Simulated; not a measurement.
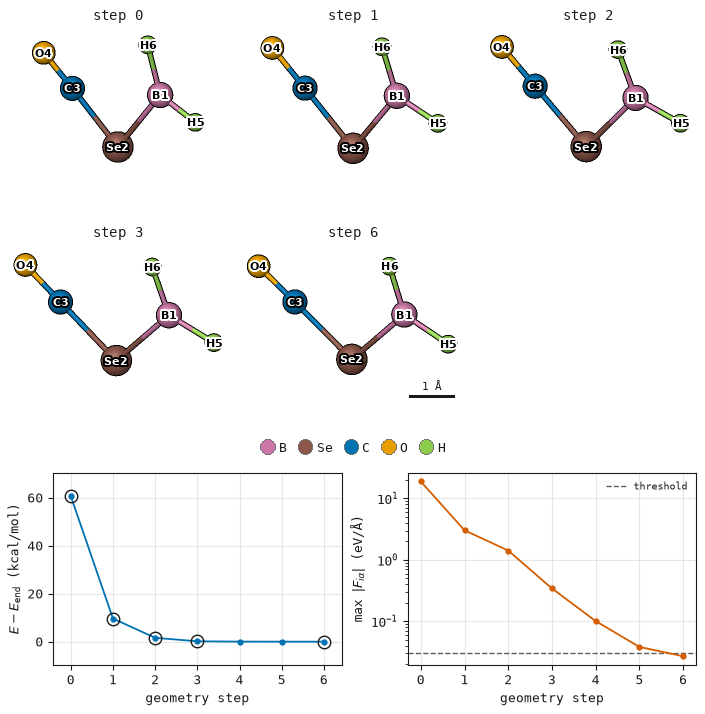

Frames of a relaxation of CH$_{2}$BOSe (charge +1), marked on the history of the run. Style: ball-and-stick. Shown at a tilt.



Level of theory: RKS PBE-D4/def2-SVP.

Input
```yaml
crystal:
  periodic: [false, false, false]
  atoms:
    - {symbol: B, position_ang: [-0.395276, 0.859558, -0.145865]}
    - {symbol: Se, position_ang: [0.581102, -0.362627, -1.284336]}
    - {symbol: C, position_ang: [0.546007, -1.169820, 0.170886]}
    - {symbol: O, position_ang: [0.536465, -1.684915, 1.058038]}
    - {symbol: H, position_ang: [-0.538383, 1.565392, -0.850809]}
    - {symbol: H, position_ang: [-0.729914, 0.792411, 1.052086]}
basis:
  gaussian: {orbitals: def2-SVP}
total_charge: 1
hamiltonian: {xc: pbe, dispersion: d4}
relax: {f_tol: 0.03, max_steps: 250}
```

Launched with:
```bash
dft run in.yaml --threads 2 --pin off --events-out ev --progress --plain --max-ram 4352MiB
```

> Describe the path.

The energy falls by 60.7 kcal/mol in 6 geometry steps. Largest force component: 19 eV/Å at the start, 0.027 eV/Å at the end. O4 moves most after the best rigid fit: 0.51 Å. By element the largest moves are O 0.51 Å, H 0.45 Å, C 0.32 Å, B 0.23 Å, Se 0.11 Å. Near-neighbour distances that change, for instance: B1–H5 1.008 → 1.207 Å, Se2–C3 1.664 → 1.814 Å, C3–O4 1.026 → 1.142 Å, B1–Se2 1.935 → 2.002 Å. Bond angles that change, for instance: B1–Se2–C3 77.4° → 94.3°, Se2–B1–H5 95.9° → 108.7°, Se2–B1–H6 131.9° → 120.2°. From step 0 to 1: H5 moves most (0.19 Å), energy −51.1 kcal/mol. From step 1 to 2: H5 moves most (0.20 Å), energy −8.04 kcal/mol. From step 2 to 3: O4 moves most (0.18 Å), energy −1.44 kcal/mol. From step 3 to 6: H6 moves most (0.07 Å), energy −0.16 kcal/mol.

Cost: the run behind this (6 atoms in its input) took 4.3 s of wall time on 2 threads of AMD EPYC 9R45. The host was shared, and the program was a development build.
